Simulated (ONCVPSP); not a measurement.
# Pseudopotential generation for Sb: ONCV, PBE

Do these settings give a usable potential? It is generated, then checked for transferability, scattering, ghosts and hardness.

Method: ONCVPSP 4.0.1, PBE, scalar-relativistic.

5 further runs of the same task are left out: 3 that didn't finish, 2 set aside as unsound or not needed.

### Step 1. Settings

Typed settings, in words:

- element: antimony (Sb, Z = 51)
- type: optimised norm-conserving Vanderbilt (ONCV)
- frozen core: [Ar] 3d10
- valence charge: 23
- reference configuration: 4s2 4p6 4d10 5s2 5p1 (charge +2)
- partial waves: 4s+5s: rc 1.10 bohr, ncon 4, nbas 8, qcut 10.9 1/bohr, 3 projectors, debl 3 Ha; 4p+5p: rc 1.55 bohr, ncon 3, nbas 8, qcut 9.1 1/bohr, 2 projectors; 4d: rc 1.35 bohr, ncon 4, nbas 9, qcut 10.7 1/bohr, 3 projectors, debl 0.65 Ha; f scattering state at 0.18 Ha: rc 1.70 bohr, ncon 4, nbas 9, qcut 6.5 1/bohr, 2 projectors, debl 0.4 Ha
- local potential: polynomial inside 0.90 bohr (lpopt 5, dvloc0 6 Ha)
- core correction: not asked for

The nodes and maxima of the atom's own shells, from an earlier all-electron run, set the scale for the radii.

All-electron outer shells of the reference configuration (PBE, scalar-relativistic, ld1.x):

```tsv
shell	level (eV)	outermost node (bohr)	outermost maximum (bohr)
3p	-768.93	0.13	0.29
3d	-534.40	–	0.24
4s	-167.28	0.39	0.73
4p	-120.22	0.39	0.76
4d	-51.86	0.38	0.84
5s	-29.42	0.95	1.83
5p	-20.08	1.03	2.16
```

### Step 2. Generating the potential

Sb.dat reads:

```
# ATOM AND REFERENCE CONFIGURATION
# atsym  z   nc   nv     iexc    psfile
  Sb 51.00    6    5        4      upf
#
#   n    l    f
    1    0    2.00
    2    0    2.00
    2    1    6.00
    3    0    2.00
    3    1    6.00
    3    2   10.00
    4    0    2.00
    4    1    6.00
    4    2   10.00
    5    0    2.00
    5    1    1.00
#
# PSEUDOPOTENTIAL AND OPTIMIZATION
# lmax
    3
#
#   l,   rc,      ep,       ncon, nbas, qcut
    0    1.10    0.00    4    8   10.90
    1    1.55    0.00    3    8    9.10
    2    1.35    0.00    4    9   10.70
    3    1.70    0.18    4    9    6.50
#
# LOCAL POTENTIAL
# lloc, lpopt,  rc(5),   dvloc0
    4    5    0.90    6.00
#
# VANDERBILT-KLEINMAN-BYLANDER PROJECTORs
# l, nproj, debl
    0    3    3.00
    1    2    0.30
    2    3    0.65
    3    2    0.40
#
# MODEL CORE CHARGE
# icmod, fcfact, rcfact
    0    0.00    0.00
#
# LOG DERIVATIVE ANALYSIS
# epsh1, epsh2, depsh
   -8.00    5.00    0.04
#
# OUTPUT GRID
# rlmax, drl
    6.00    0.01
#
# TEST CONFIGURATIONS
# ncnf
    4
# nvcnf
#   n    l    f
    5
    4    0    2.00
    4    1    6.00
    4    2   10.00
    5    0    2.00
    5    1    3.00
#
    5
    4    0    2.00
    4    1    6.00
    4    2   10.00
    5    0    2.00
    5    1    2.00
#
    5
    4    0    2.00
    4    1    6.00
    4    2   10.00
    5    0    2.00
    5    1    0.00
#
    5
    4    0    1.00
    4    1    6.00
    4    2   10.00
    5    0    2.00
    5    1    3.00
#
```

Launch:

```sh
$ oncvpsp.x < Sb.dat > Sb.out
```

The output, Sb.out (without the consistency checks and plot data):

```text
ONCVPSP  (Optimized Norm-Conservinng Vanderbilt PSeudopotential)
scalar-relativistic version 4.0.1

#   n    l    f        energy (Ha)
    1    0    2.00    -1.1144050E+03
    2    0    2.00    -1.7015760E+02
    2    1    6.00    -1.5282528E+02
    3    0    2.00    -3.3907197E+01
    3    1    6.00    -2.8257694E+01
    3    2   10.00    -1.9638844E+01
    4    0    2.00    -6.1472927E+00
    4    1    6.00    -4.4179868E+00
    4    2   10.00    -1.9057627E+00
    5    0    2.00    -1.0810536E+00
    5    1    1.00    -7.3798249E-01

Reference configufation results
  iterations    21
  all-electron total energy (Ha)   -6.48055833D+03

Begin loop to  construct optimized pseudo wave functions
and semi-local pseudopoentials for all angular momenta

   Wellstate for l =  0  n =  7
     eigenvalue =   1.9189
     asymptotic potential =   2.4189
     half-point radius =  3.0007

Calculating optimized projector #   1

 for l=   0

    Fraction of norm inside rc  0.876610
    Optimizing pswf for qcut=  10.92 a_B^-1,  ecut=  59.59 Ha
    Residual kinetic energy error=  1.56D-05 Ha

    Energy error per electron        Cutoff
         Ha          eV             Ha
         0.01000     0.27211       39.28
         0.00100     0.02721       47.57
         0.00010     0.00272       54.14
         0.00001     0.00027       70.59

Calculating optimized projector #   2

 for l=   0

    Fraction of norm inside rc  0.060777
    Optimizing pswf for qcut=  10.92 a_B^-1,  ecut=  59.59 Ha
    Residual kinetic energy error=  1.15D-05 Ha

    Energy error per electron        Cutoff
         Ha          eV             Ha
         0.01000     0.27211       34.82
         0.00100     0.02721       45.26
         0.00010     0.00272       53.04
         0.00001     0.00027       60.21

Calculating optimized projector #   3

 for l=   0

    Fraction of norm inside rc  0.021061
    Optimizing pswf for qcut=  10.92 a_B^-1,  ecut=  59.59 Ha
    Residual kinetic energy error=  9.71D-06 Ha

    Energy error per electron        Cutoff
         Ha          eV             Ha
         0.01000     0.27211       31.91
         0.00100     0.02721       43.55
         0.00010     0.00272       52.24
         0.00001     0.00027       59.58

Calculating optimized projector #   1

 for l=   1

    Fraction of norm inside rc  0.976098
    Optimizing pswf for qcut=   9.09 a_B^-1,  ecut=  41.29 Ha
    Residual kinetic energy error=  4.76D-08 Ha

    Energy error per electron        Cutoff
         Ha          eV             Ha
         0.01000     0.27211       21.08
         0.00100     0.02721       26.47
         0.00010     0.00272       30.99
         0.00001     0.00027       34.62

Calculating optimized projector #   2

 for l=   1

    Fraction of norm inside rc  0.105694
    Optimizing pswf for qcut=   9.09 a_B^-1,  ecut=  41.29 Ha
    Residual kinetic energy error=  4.33D-08 Ha

    Energy error per electron        Cutoff
         Ha          eV             Ha
         0.01000     0.27211       17.10
         0.00100     0.02721       22.74
         0.00010     0.00272       27.65
         0.00001     0.00027       31.63

WARNING wellstate: negative energy specified for n= 5 l=  2
WARNING scattering state with energy  0.25000000
WARNING will be used for the first projector

   Wellstate for l =  2  n =  6
     eigenvalue =   0.2500
     asymptotic potential =   0.7500
     half-point radius =  5.4466

   Wellstate for l =  2  n =  6
     eigenvalue =   0.9000
     asymptotic potential =   1.4000
     half-point radius =  3.5490

Calculating optimized projector #   1

 for l=   2

    Fraction of norm inside rc  0.811680
    Optimizing pswf for qcut=  10.71 a_B^-1,  ecut=  57.31 Ha
    Residual kinetic energy error=  3.40D-06 Ha

    Energy error per electron        Cutoff
         Ha          eV             Ha
         0.01000     0.27211       35.32
         0.00100     0.02721       43.16
         0.00010     0.00272       49.51
         0.00001     0.00027       54.54

Calculating optimized projector #   2

 for l=   2

    Fraction of norm inside rc  0.030148
    Optimizing pswf for qcut=  10.71 a_B^-1,  ecut=  57.31 Ha
    Residual kinetic energy error=  7.98D-07 Ha

    Energy error per electron        Cutoff
         Ha          eV             Ha
         0.01000     0.27211       26.39
         0.00100     0.02721       36.61
         0.00010     0.00272       44.97
         0.00001     0.00027       51.29

Calculating optimized projector #   3

 for l=   2

    Fraction of norm inside rc  0.039416
    Optimizing pswf for qcut=  10.71 a_B^-1,  ecut=  57.31 Ha
    Residual kinetic energy error=  1.62D-06 Ha

    Energy error per electron        Cutoff
         Ha          eV             Ha
         0.01000     0.27211       28.79
         0.00100     0.02721       38.75
         0.00010     0.00272       46.73
         0.00001     0.00027       52.96

   Wellstate for l =  3  n =  5
     eigenvalue =   0.1800
     asymptotic potential =   0.6800
     half-point radius =  7.4832

   Wellstate for l =  3  n =  5
     eigenvalue =   0.5800
     asymptotic potential =   1.0800
     half-point radius =  4.3082

Calculating optimized projector #   1

 for l=   3

    Fraction of norm inside rc  0.127441
    Optimizing pswf for qcut=   6.49 a_B^-1,  ecut=  21.05 Ha
    Residual kinetic energy error=  2.88D-03 Ha

    Energy error per electron        Cutoff
         Ha          eV             Ha
         0.01000     0.27211       17.78
         0.00100     0.02721       35.76
         0.00010     0.00272      113.87
         0.00001     0.00027      135.82

Calculating optimized projector #   2

 for l=   3

    Fraction of norm inside rc  0.263329
    Optimizing pswf for qcut=   6.49 a_B^-1,  ecut=  21.05 Ha
    Residual kinetic energy error=  1.08D-02 Ha

    Energy error per electron        Cutoff
         Ha          eV             Ha
         0.01000     0.27211       21.35
         0.00100     0.02721       39.28
         0.00010     0.00272      138.38
         0.00001     0.00027      162.90

Construct Vanderbilt / Kleinmman-Bylander projectors

B matrix Hermiticity error, ll=   0
   1   2    1.1734E-03
   1   3    1.0769E-03
   2   3   -1.6053E-04

  Orthonormal projector coefficients  3.0390E+01  3.6494E+00  8.0057E-01

B matrix Hermiticity error, ll=   1
   1   2    6.0682E-04

  Orthonormal projector coefficients  7.3186E+00  1.0632E+00

B matrix Hermiticity error, ll=   2
   1   2   -2.1717E-04
   1   3   -3.2831E-04
   2   3   -2.0823E-05

  Orthonormal projector coefficients  4.4707E+01 -1.3707E+00  9.4043E-01

B matrix Hermiticity error, ll=   3
   1   2   -1.8540E-05

  Orthonormal projector coefficients -2.1087E+01 -4.4773E+00

Pseudoatom total energy -239.070848

Diagnostic tests using Vanderbilt-Kleinman-Bylander pseudopotentials
  1 or more projectors used as specified by nproj input data

   l    rcore       rmatch      e in        delta e   norm test  slope test

   0   1.1012207   1.1346561  -6.1472927   0.0000043   1.0003077   1.0003204
   0   1.1012207   1.1346561  -1.0810536   0.0000363   1.0001319   1.0001065
   0   1.1012207   1.1346561   1.9189464   0.0003097   1.0006896   1.0006896

   1   1.5579633   1.6052665  -4.4179868   0.0000053   1.0002486   1.0002349
   1   1.5579633   1.6052665  -0.7379825   0.0000128   1.0000556   1.0000298

   2   1.3576995   1.3989222  -1.9057627   0.0004743   1.0000373   1.0003398
   2   1.3576995   1.3989222   0.2500000   0.0011676   1.0003792   1.0003792
   2   1.3576995   1.3989222   0.9000000   0.0011786   1.0005113   1.0005113

   3   1.7042250   1.7559690   0.1800000   0.0000147   1.0001079   1.0001079
   3   1.7042250   1.7559690   0.5800000   0.0000106   1.0001559   1.0001559

 Testing for bound ghosts
   n   l    E NL Schr. Eq   E Basis Diag.   E Cutoff

   1   0       -6.147288       -6.147285    288.60
   2   0       -1.081017       -0.948512    288.60

   2   1       -4.417981       -4.417969    125.85
   3   1       -0.737970       -0.708895    125.85

   3   2       -1.905288       -1.905121    301.09

   4   3       -0.170478       -0.000646    169.28

 Testing for highly-localized positive-energy ghosts
       l    <radius>/rc     E Basis Diag.   E Cutoff

       0        0.421691       25.850029    288.60  WARNING - GHOST(+)

       2        0.933227       84.044854    301.09  WARNING - GHOST(+)

Test configuration 0

   n   l     f        eae           eps        diff
   1   0  2.0000-1114.40503870
   2   0  2.0000 -170.15759820
   2   1  6.0000 -152.82527887
   3   0  2.0000  -33.90719696
   3   1  6.0000  -28.25769439
   3   2 10.0000  -19.63884373
   4   0  2.0000   -6.14729266   -6.14728835    4.31D-06
   4   1  6.0000   -4.41798677   -4.41798144    5.33D-06
   4   2 10.0000   -1.90576267   -1.90528833    4.74D-04
   5   0  2.0000   -1.08105357   -1.08101723    3.63D-05
   5   1  1.0000   -0.73798249   -0.73796964    1.28D-05

    Total energies and differences
      AE_ref= -6.48055833D+03  AE_tst= -6.48055833D+03  dif=  0.00D+00
      PS_ref= -2.39070848D+02  PS_tst= -2.39070848D+02  dif= -2.84D-13
      PSP excitation error=  2.84D-13

Test configuration 1

   n   l     f        eae           eps        diff
   1   0  2.0000-1113.71769235
   2   0  2.0000 -169.47480926
   2   1  6.0000 -152.14197159
   3   0  2.0000  -33.22614957
   3   1  6.0000  -27.57660970
   3   2 10.0000  -18.95781436
   4   0  2.0000   -5.46955942   -5.46920772    3.52D-04
   4   1  6.0000   -3.74060781   -3.74023080    3.77D-04
   4   2 10.0000   -1.23138386   -1.23090848    4.75D-04
   5   0  2.0000   -0.47152657   -0.47149773    2.88D-05
   5   1  3.0000   -0.17742736   -0.17741548    1.19D-05

    Total energies and differences
      AE_ref= -6.48055833D+03  AE_tst= -6.48145081D+03  dif= -8.92D-01
      PS_ref= -2.39070848D+02  PS_tst= -2.39963518D+02  dif= -8.93D-01
      PSP excitation error=  1.88D-04

Test configuration 2

   n   l     f        eae           eps        diff
   1   0  2.0000-1114.03413789
   2   0  2.0000 -169.78975401
   2   1  6.0000 -152.45709383
   3   0  2.0000  -33.54052377
   3   1  6.0000  -27.89099726
   3   2 10.0000  -19.27218047
   4   0  2.0000   -5.78291286   -5.78267581    2.37D-04
   4   1  6.0000   -4.05387737   -4.05362193    2.55D-04
   4   2 10.0000   -1.54373569   -1.54325499    4.81D-04
   5   0  2.0000   -0.75847059   -0.75843224    3.84D-05
   5   1  2.0000   -0.44074538   -0.44072583    1.95D-05

    Total energies and differences
      AE_ref= -6.48055833D+03  AE_tst= -6.48114516D+03  dif= -5.87D-01
      PS_ref= -2.39070848D+02  PS_tst= -2.39657806D+02  dif= -5.87D-01
      PSP excitation error=  1.29D-04

Test configuration 3

   n   l     f        eae           eps        diff
   1   0  2.0000-1114.82081685
   2   0  2.0000 -170.56853830
   2   1  6.0000 -153.23674348
   3   0  2.0000  -34.31627465
   3   1  6.0000  -28.66680760
   3   2 10.0000  -20.04791085
   4   0  2.0000   -6.55256835   -6.55294340   -3.75D-04
   4   1  6.0000   -4.82272418   -4.82312637   -4.02D-04
   4   2 10.0000   -2.30697675   -2.30653701    4.40D-04
   5   0  2.0000   -1.42976855   -1.42975840    1.01D-05

    Total energies and differences
      AE_ref= -6.48055833D+03  AE_tst= -6.47966114D+03  dif=  8.97D-01
      PS_ref= -2.39070848D+02  PS_tst= -2.38173433D+02  dif=  8.97D-01
      PSP excitation error= -2.29D-04

Test configuration 4

   n   l     f        eae           eps        diff
   1   0  2.0000-1114.52994504
   2   0  2.0000 -170.24250758
   2   1  6.0000 -152.91230261
   3   0  2.0000  -33.97897477
   3   1  6.0000  -28.32944055
   3   2 10.0000  -19.71078349
   4   0  1.0000   -6.12147512   -6.12195643   -4.81D-04
   4   1  6.0000   -4.37492661   -4.37844976   -3.52D-03
   4   2 10.0000   -1.82073526   -1.81859622    2.14D-03
   5   0  2.0000   -0.84583621   -0.84571600    1.20D-04
   5   1  3.0000   -0.49805154   -0.49819461   -1.43D-04

    Total energies and differences
      AE_ref= -6.48055833D+03  AE_tst= -6.47566456D+03  dif=  4.89D+00
      PS_ref= -2.39070848D+02  PS_tst= -2.34174707D+02  dif=  4.90D+00
      PSP excitation error= -2.37D-03
```

It took 6.3 s on 1 thread, shared host.

The projector energies used in the d channel were -1.906, 0.250, 0.900 Ha; the program set a typed value aside.

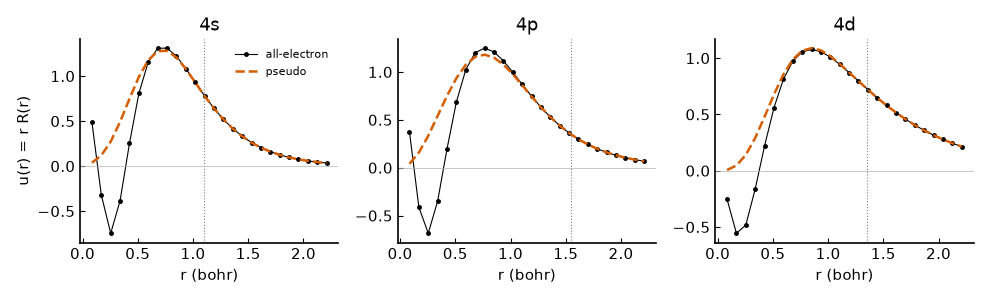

Bound waves of the atom and their pseudo partners (4s, 4p, 4d), with the matching radii dotted. The curves join 26 sampled radii, too few to resolve the innermost nodes.

### Step 3. The configuration tests of the same run

Excitation and ionisation energies from 4s2 4p6 4d10 5s2 5p1, with the error of the potential.

| valence configuration | charge | ΔE all-electron (eV) | error AE − PS (meV) |
| --- | --- | --- | --- |
| 4s2 4p6 4d10 5s2 5p3 | 0 | -24.286 | +5.1 |
| 4s2 4p6 4d10 5s2 5p2 | +1 | -15.968 | +3.5 |
| 4s2 4p6 4d10 5s2 5p0 | +3 | 24.414 | -6.2 |
| 4s1 4p6 4d10 5s2 5p3 | +1 | 133.166 | -64 |

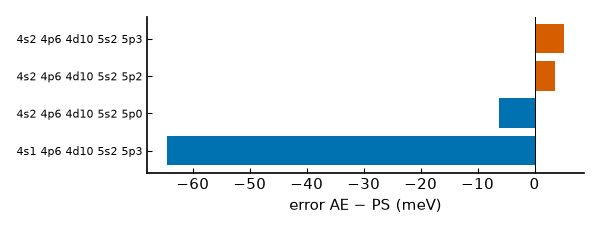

Error of the potential in each test configuration.

### Step 4. Does it scatter like the atom?

Taken from the files of the generation run. The phase is arctan(r·R′/R) of the radial function R, unwrapped, with energies in Ha. A pole is an energy at which the radial function vanishes at the test radius. The pseudo phase is shifted by a multiple of π to meet the all-electron one at the reference energy. Levels narrower than the energy grid can be missing from the poles. The last column is the largest difference on the grid between −0.5 and +0.5 Ha.

| channel | radius (bohr) | reference (Ha) | poles AE | poles PS | window around the reference with phases within 0.05 rad (Ha) | largest difference near zero (rad) |
| --- | --- | --- | --- | --- | --- | --- |
| s | 1.11 | -1.08 | -4.17 | -4.17 | the whole range | 0.000 |
| p | 1.58 | -0.74 | -4.15 | -4.15 | the whole range | 0.001 |
| d | 1.37 | -1.91 | -0.68 | -0.68 | the whole range | 0.000 |
| f | 1.72 | 0.18 | 1.50 | 1.50 | below 2.7 | 0.000 |

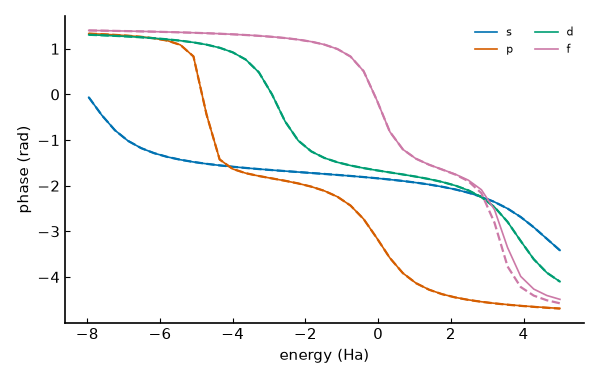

Phases by channel: all-electron solid, pseudo dashed.

### Step 5. Plane-wave cutoff and ghosts

From the same output: the cutoffs (Ha) at which the residual kinetic energy of the hardest occupied pseudo-wave falls to 1 and 0.1 mHa per electron are 48 Ha and 54 Ha.

The program's own ghost test: no bound ghost flagged; GHOST(+) flagged for s at 703.4 eV, d at 2287.0 eV.

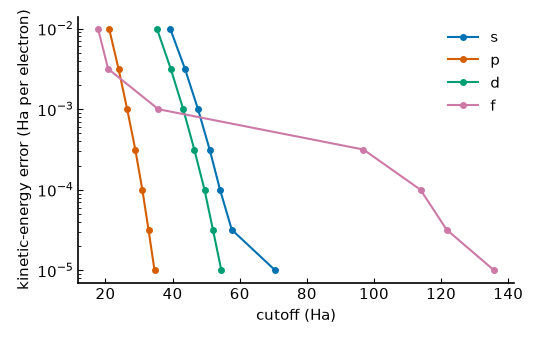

Convergence profile of the first projector's wave in each channel.

### Step 6. Outcome

```
                                                quantity                              value
  cutoffs for 1 and 0.1 mHa per electron, occupied waves                    48 Ha and 54 Ha
                                            bound ghosts                         none found
                                          GHOST(+) flags          s at 703 eV, d at 2287 eV
                       largest miss of a reference level                        13 meV (4d)
                            largest test error (AE − PS)  -64 meV, for 4s1 4p6 4d10 5s2 5p3
largest phase difference near zero energy, channels read                          0.001 rad
                 projector energies reset by the program         d: -1.906, 0.250, 0.900 Ha
```

What this shows: The worst unpolarised test, 4s1 4p6 4d10 5s2 5p3, is off by 64 meV on 133.2 eV; by total energies transferability rates as fair. That test lies far up in energy; among those under 40 eV, nearer to bonding, the largest error is 6.2 meV. It counts as hard, with 48 Ha needed at the looser tolerance. No bound ghost shows below the valence levels. Near zero energy the phases of the channels with partial waves agree within 0.001 rad. The program also flags highly localised states, GHOST(+) (s, d). These are tests on the free atom; a crystal test is still owed.
